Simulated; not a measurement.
**Geometry relaxation, with input and output: Pd**

- system: Pd (Fm-3m, 1 atom in the cell)
- method: DFT, PBE, PAW with the program's default frozen-core files, scalar-relativistic, no spin polarisation

The structure was built on a prototype by a generator; it need not be a known phase. It belongs to a series of runs on one base structure; here: bulk cell relaxed. Figures and captions count atoms from 1; the log counts them from 0 in places.

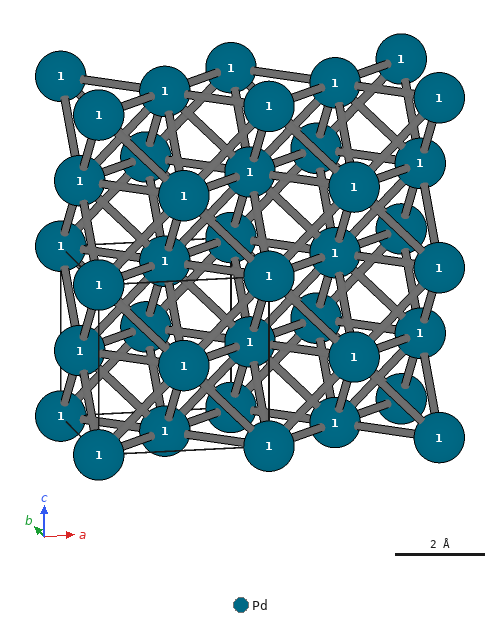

Fig. 1: The input geometry (ball-and-stick view of the cell 4 times as large as that of the calculation, set on its symmetry axes, repeated 2 × 1 × 2, seen slightly off an axis; atoms are numbered from 1 in the order of the input).

**Input**
```yaml
crystal:
  lattice:
    - [0.0, 1.9734833199, 1.9734833199]
    - [1.9734833199, 0.0, 1.9734833199]
    - [1.9734833199, 1.9734833199, 0.0]
  atoms:
    - { symbol: Pd, position: [0.0, 0.0, 0.0] }
kpoints:
  mp_grid: { grid: [19, 19, 19] }
scf:
  occupations: { method: fermi_dirac, width: 0.1 }
hamiltonian:
  xc: pbe
  pseudopotentials: { kind: paw }
output:
  forces: true
  stress: true
relax:
  f_tol: 0.005
  max_steps: 40
  cell: {}
```

Machine: 1 thread of Arm Neoverse V1, 24 GiB of memory available, shared host.

Command:
```bash
dft run input.yaml --threads 1 --pin off --max-ram 3584MiB --backend cpu --events-out ev --progress --plain --runs-dir out
```

**Output**
```
Engine: dft, aarch64-unknown-linux-gnu
Pseudopotentials: kind: paw
Pseudopotential: Pd, paw, valence charge 18, recommended cutoff 420 eV (normal), Pd.paw
Functional definition: PBE
  parameter kappa = 0.804
  parameter beta = 0.06672455060314922
  exchange = pbe_x(kappa = kappa, mu = beta*pi^2/3)
  correlation = pbe_c(beta = beta)
Crystal: 1 atoms, lattice volume = 15.372 Å³
Basis set: ecut = 420 eV, 307 PW (Γ), exchange–correlation on 40×40×40 points (8 copies of the dense FFT grid, shifted against one another)
Bands: 13, of which v1, the nominal top of the filled ones, is band 9 counted from 1 (8 counted from 0)
Symmetry: 48 space group operations
Space group: Fm-3m (ITA 225), of the structure as read, at distance tolerance 2.5e-5 Å
k-points: 220 of 6859
Non-local potential: Pd, projectors of the file, l = 0: 2, l = 1: 2, l = 2: 2, l = 3: 1
PAW form: soft (Blöchl's): semilocal exchange-correlation on the pseudo side does not see the compensation charge
PAW one-centre angular grid: Pd, 590 points (default); XC on 64 Gauss nodes
Initial density: superposition of atomic densities (neutral atoms: chi_scale 0, normalization atom), corrected by the library's trained network
Initial wavefunctions: pseudopotential atomic-orbital guess
Functional: x = pbe(κ = 0.804, μ = 0.2195149727645171), c = pbe(β = 0.06672455060314922)
SCF iter   1: F=—  HF=-6972.884652 eV  |F-HF|=—  |Δ(HF+E_count)|=         —  Δρ=3.45e-3  dr2=1.33e-3  ethr=1.77e-3  ⟨swp⟩=5.0  Hψ=16566  notcnv=0
preconditioner: auto → none  [metal: Δε(μ)=0.007 eV  Ē_g=13.941 eV  σ=0.100 eV  W_gap=0.02  n_scr=8 (ndim 8)  ℏωp=29.9 eV  f_vac=0.000  D(μ)=2.12/eV (n_scr^D=26)  sad-step TF]
SCF iter   2: F=—  HF=-6972.884441 eV  |F-HF|=—  |Δ(HF+E_count)|=   2.11e-4  Δρ=1.40e-3  dr2=1.16e-4  ethr=7.37e-6  ⟨swp⟩=1.2  Hψ=4696  notcnv=0
SCF iter   3: F=—  HF=-6972.884542 eV  |F-HF|=—  |Δ(HF+E_count)|=   1.01e-4  Δρ=4.56e-4  dr2=1.53e-5  ethr=6.46e-7  ⟨swp⟩=1.0  Hψ=2867  notcnv=0
SCF iter   4: F=—  HF=-6972.884554 eV  |F-HF|=—  |Δ(HF+E_count)|=   1.22e-5  Δρ=4.28e-5  dr2=1.46e-7  ethr=8.49e-8  ⟨swp⟩=2.3  Hψ=3893  notcnv=0
iter 5 did not close the SCF: its close was put off for the readings that it lacked (scf_convergence_deferred on its scf_iter line)
SCF iter   5: F=-6972.884554 eV  HF=-6972.884554 eV  |F-HF|=9.17e-10  |Δ(HF+E_count)|=   5.59e-8  Δρ=6.42e-6  dr2=2.97e-9  ethr=8.12e-10  ⟨swp⟩=2.7  Hψ=4956  notcnv=0
SCF iter   6: F=-6972.884554 eV  HF=-6972.884554 eV  |F-HF|=4.18e-11  |Δ(HF+E_count)|=  3.57e-10  Δρ=1.35e-6  dr2=9.32e-11  ethr=1.65e-11  ⟨swp⟩=2.0  Hψ=7696  notcnv=0
SCF 1 converged in 6 iterations: F = -6972.884554 eV  dr2 = 9.32e-11
  greatest PAW one-centre occupation: 0.999 electrons in one spin orbital (limit 2), on the Pd atom at site 0 (counted from 0), in its partial waves of l = 0
relax step   1: F+E_penalty+E_count = -6972.88455426 eV  Δ(F+E_penalty+E_count) = +0.000e0 eV  max|allowed force component| = 0.000e0 eV/Å  Δτ_max = 0.0000 Å  P = -0.108 GPa  Ω = 15.372 Å³  (6 SCF iters, dr2 threshold 1.00e-7 eV, accepted)
Crystal: 1 atoms, lattice volume = 15.354 Å³
Initial density: handed on by an earlier stage of this run
Initial wavefunctions: those handed on with the density
iter 1 solved again at ethr=9.24e-9 eV; its pass at ethr=3.10e-3 eV (dr2=1.66e-6 eV) is discarded
SCF iter   1: F=—  HF=-6972.884563 eV  |F-HF|=—  |Δ(HF+E_count)|=         —  Δρ=1.19e-4  dr2=2.05e-6  ethr=9.24e-9  ⟨swp⟩=2.1  Hψ=18473  notcnv=0
preconditioner: auto → none  [metal: Δε(μ)=0.007 eV  Ē_g=13.939 eV  σ=0.100 eV  W_gap=0.02  n_scr=8 (ndim 8)  ℏωp=30.0 eV  f_vac=0.000  D(μ)=2.12/eV (n_scr^D=26)]
SCF iter   2: F=—  HF=-6972.884563 eV  |F-HF|=—  |Δ(HF+E_count)|=   6.55e-8  Δρ=7.54e-5  dr2=4.30e-7  ethr=9.24e-9  ⟨swp⟩=2.0  Hψ=3989  notcnv=0
SCF iter   3: F=—  HF=-6972.884563 eV  |F-HF|=—  |Δ(HF+E_count)|=   1.02e-7  Δρ=2.79e-5  dr2=6.11e-8  ethr=2.39e-9  ⟨swp⟩=2.3  Hψ=4276  notcnv=0
SCF iter   4: F=-6972.884563 eV  HF=-6972.884563 eV  |F-HF|=1.69e-10  |Δ(HF+E_count)|=  1.89e-10  Δρ=5.49e-6  dr2=2.21e-9  ethr=1.63e-10  ⟨swp⟩=3.1  Hψ=7831  notcnv=0
SCF 2 converged in 4 iterations: F = -6972.884563 eV  dr2 = 2.21e-9
relax step   2: F+E_penalty+E_count = -6972.88456279 eV  Δ(F+E_penalty+E_count) = -8.527e-6 eV  max|allowed force component| = 0.000e0 eV/Å  Δτ_max = 0.0000 Å  P = +0.083 GPa  Ω = 15.354 Å³  energy of the carried Pulay correction = +7.106e-6 eV  (4 SCF iters, dr2 threshold 2.94e-8 eV, accepted)
Crystal: 1 atoms, lattice volume = 15.362 Å³
iter 1 solved again at ethr=1.48e-9 eV; its pass at ethr=3.10e-3 eV (dr2=2.66e-7 eV) is discarded
SCF iter   1: F=—  HF=-6972.884561 eV  |F-HF|=—  |Δ(HF+E_count)|=         —  Δρ=4.74e-5  dr2=3.39e-7  ethr=1.48e-9  ⟨swp⟩=2.1  Hψ=18492  notcnv=0
preconditioner: auto → none  [metal: Δε(μ)=0.007 eV  Ē_g=13.935 eV  σ=0.100 eV  W_gap=0.02  n_scr=8 (ndim 8)  ℏωp=30.0 eV  f_vac=0.000  D(μ)=2.12/eV (n_scr^D=26)]
SCF iter   2: F=—  HF=-6972.884562 eV  |F-HF|=—  |Δ(HF+E_count)|=   3.18e-7  Δρ=3.00e-5  dr2=7.22e-8  ethr=1.48e-9  ⟨swp⟩=2.0  Hψ=3990  notcnv=0
SCF iter   3: F=-6972.884562 eV  HF=-6972.884562 eV  |F-HF|=9.27e-10  |Δ(HF+E_count)|=   1.84e-8  Δρ=1.07e-5  dr2=8.63e-9  ethr=9.63e-11  ⟨swp⟩=4.0  Hψ=8867  notcnv=0
SCF 3 converged in 3 iterations: F = -6972.884562 eV  dr2 = 8.63e-9
relax step   3: F+E_penalty+E_count = -6972.88456170 eV  Δ(F+E_penalty+E_count) = +1.088e-6 eV  max|allowed force component| = 0.000e0 eV/Å  Δτ_max = 0.0000 Å  P = -0.000 GPa  Ω = 15.362 Å³  energy of the carried Pulay correction = +4.021e-6 eV  (3 SCF iters, dr2 threshold 1.73e-8 eV, accepted)
Initial wavefunctions: pseudopotential atomic-orbital guess (no wavefunctions were taken with the density)
iter 1 solved again at ethr=1.36e-8 eV; its pass at ethr=3.10e-3 eV (dr2=2.44e-6 eV) is discarded
SCF iter   1: F=—  HF=-6972.884557 eV  |F-HF|=—  |Δ(HF+E_count)|=         —  Δρ=1.00e-5  dr2=8.05e-9  ethr=1.36e-8  ⟨swp⟩=2.5  Hψ=23356  notcnv=0
SCF iter   2: F=—  HF=-6972.884557 eV  |F-HF|=—  |Δ(HF+E_count)|=   4.14e-7  Δρ=5.74e-6  dr2=1.75e-9  ethr=4.47e-11  ⟨swp⟩=2.5  Hψ=4346  notcnv=0
SCF iter   3: F=—  HF=-6972.884557 eV  |F-HF|=—  |Δ(HF+E_count)|=  5.07e-10  Δρ=2.61e-6  dr2=1.09e-9  ethr=9.71e-12  ⟨swp⟩=2.2  Hψ=4709  notcnv=0
SCF iter   4: F=-6972.884557 eV  HF=-6972.884557 eV  |F-HF|=1.82e-12  |Δ(HF+E_count)|=  2.33e-10  Δρ=2.18e-7  dr2=1.53e-12  ethr=1.00e-12  ⟨swp⟩=4.2  Hψ=12411  notcnv=0
SCF 4 converged in 4 iterations: F = -6972.884557 eV  dr2 = 1.53e-12
relax step   4: F+E_penalty+E_count = -6972.88455719 eV  Δ(F+E_penalty+E_count) = +4.506e-6 eV  max|allowed force component| = 0.000e0 eV/Å  Δτ_max = 0.0000 Å  P = +0.000 GPa  Ω = 15.362 Å³  stress off target by 3.85e-4 GPa  SCF on the basis re-selected at this cell (its energy is not comparable with the rows above)  (4 SCF iters)
```

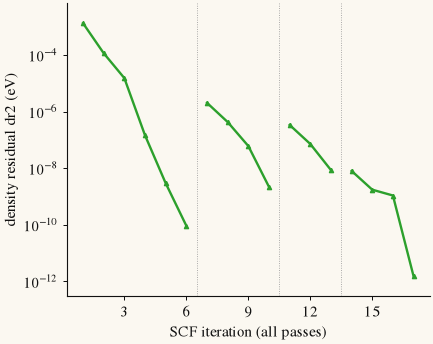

Fig. 2: Convergence of the self-consistent field: density residual dr2 against the SCF iteration. The dotted lines part the SCF passes of the relaxation: geometry steps, rejected trials and re-solves on a re-selected basis. The passes take 6, 4, 3 and 4 iterations.

```
basis re-selected at this cell: Δ(F+E_penalty+E_count) = +4.506e-6 eV, ΔP = +0.001 GPa vs the last step (what re-selecting the basis moved, of the pressure what is left beyond the Pulay correction that the steps carried, after the strain that the cell walked since its last selection, with what the two solves' SCF thresholds leave and, on support functions, any second-order correction that the steps lacked; it is no measure of the basis error at this ecutwfc). This SCF's stress stands 3.85e-4 GPa from its target on what of the cell is left free (relax.cell.stress_tol is 5.00e-2 GPa) and its largest allowed force component is 0.00e0 eV/Å (relax.f_tol is 5.00e-3 eV/Å): within both
SCF converged after 4 iterations
Free energy (F): -6972.884557 eV
Harris-Foulkes:  -6972.884557 eV  (|F-HF|=1.82e-12)
Internal energy: -6972.818022 eV  (E = F + TS)
E sigma→0 (E₀):  -6972.851290 eV
Entropy (-TS):   -0.066535 eV (-66.535 meV/atom)
Fermi energy:    18.792865 eV
--- Per-component energies (eV) ---
  E_band       = -152.837260
  E_kinetic    = 513.103447
  E_local      = -1805.825486  (includes V_loc(G=0)·N_el)
  E_nonlocal   = 217.242477
  E_hartree    = 731.661412
  E_xc         = -168.445798
  E_vxc        = -211.311729  (∫ρ·V_xc dr)
  E_paw        = -3750.209634  (= ΣΔE_a)
  E_vpaw       = -329.369004  (= ΣTr[D̂ρ^β])
  E_aug_tail   = 0.000203  (compensation charges beyond the density's cutoff)
  E_ewald      = -2710.344643
  E_smearing   = -0.066535  (= −TS)
  E_closure    = 0.000000  (closes the sum)
  Σ components = -6972.884557   (vs F -6972.884557, Δ=0.00e0)
--- Forces (eV/Å), atoms counted from 1 ---
  atom   1  Pd    -0.00000000     0.00000000     0.00000000
  max |Σ_I F_I| component: 4.93e-32 eV/Å
--- Stress (GPa, compression-positive) ---
        0.000385      -0.000000      -0.000000
       -0.000000       0.000385      -0.000000
       -0.000000       0.000000       0.000385
  P = ⅓ Tr σ = 0.0004 GPa (0.004 kbar)
--- Relaxed structure (3 steps of the walk, 3 accepted, 1 SCFs on fresh bases) ---
  F+E_penalty+E_count = -6972.88455719 eV   max|allowed force component| = 0.000e0 eV/Å   (the final SCF, on the basis selected at the relaxed cell)
  cell:  # Å, volume = 15.3619 Å³
    - [-3.3119918213821335e-34, 1.973052200853413, 1.973052200853413]
    - [1.973052200853413, -3.3119918213821335e-34, 1.973052200853413]
    - [1.973052200853413, 1.973052200853413, -2.038148813158236e-34]
  atoms:
    - { symbol: Pd, position: [0.0, 0.0, 0.0] }
```

**Trajectory as extended XYZ (Å, eV, eV/Å), 4 frames, from step=1 to step=4**
```
1
Lattice="0.0000 1.9735 1.9735 1.9735 0.0000 1.9735 1.9735 1.9735 0.0000" Properties=species:S:1:pos:R:3:forces:R:3 step=1 energy=-6972.88455 pressure_GPa=-0.11
Pd    0.0000    0.0000    0.0000    0.0000   0.0000   0.0000
1
Lattice="0.0000 1.9727 1.9727 1.9727 0.0000 1.9727 1.9727 1.9727 0.0000" Properties=species:S:1:pos:R:3:forces:R:3 step=2 energy=-6972.88456 pressure_GPa=0.08
Pd    0.0000    0.0000    0.0000    0.0000   0.0000   0.0000
1
Lattice="0.0000 1.9731 1.9731 1.9731 0.0000 1.9731 1.9731 1.9731 0.0000" Properties=species:S:1:pos:R:3:forces:R:3 step=3 energy=-6972.88456 pressure_GPa=-0.00
Pd    0.0000    0.0000    0.0000    0.0000   0.0000   0.0000
1
Lattice="0.0000 1.9731 1.9731 1.9731 0.0000 1.9731 1.9731 1.9731 0.0000" Properties=species:S:1:pos:R:3:forces:R:3 step=4 energy=-6972.88456 pressure_GPa=0.00
Pd    0.0000    0.0000    0.0000    0.0000   0.0000   0.0000
```

**Key numbers**

```json
{"quantity": "outcome", "value": "converged"}
{"quantity": "space group (tolerance 0.01 Å)", "value": "Fm-3m (225)"}
{"quantity": "electrons treated", "value": "18"}
{"quantity": "free energy", "value": "−6972.8846 eV"}
{"quantity": "Fermi energy", "value": "18.793 eV"}
{"quantity": "pressure", "value": "0.00 GPa"}
{"quantity": "final volume", "value": "15.36 Å³"}
{"quantity": "largest force (length of the vector) at the end", "value": "under 0.001 eV/Å"}
{"quantity": "final cell", "value": "a = 2.790 Å, b = 2.790 Å, c = 2.790 Å, α = 60.00°, β = 60.00°, γ = 60.00°"}
{"quantity": "wall time", "value": "8.5 s"}
{"quantity": "peak memory", "value": "0.31 GiB"}
```
